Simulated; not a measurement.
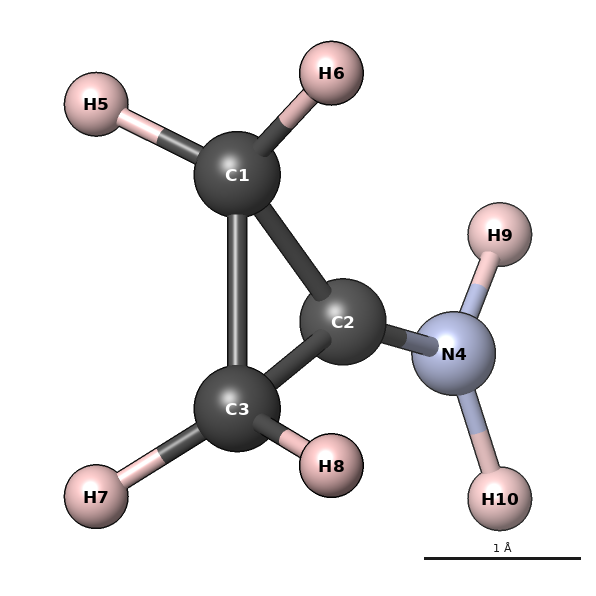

Numbered structure. State: charge +1, singlet. The geometry was computed by an optimisation with PBE0-D4/def2-TZVP. No frequency run is at hand to confirm it as a minimum.

List the bonds and their lengths.

```
  bond  length (Å)
 C1–C2       1.436
 C1–C3       1.537
 C1–H5       1.087
 C1–H6       1.087
 C2–C3       1.436
 C2–N4       1.269
 C3–H7       1.087
 C3–H8       1.087
 N4–H9       1.016
N4–H10       1.016
```

The PBE0-D4/def2-TZVP run behind this (10 atoms in its input) took 14 s of wall time on 2 threads of Arm Neoverse V2. The host was shared with other jobs. The program was a development build.
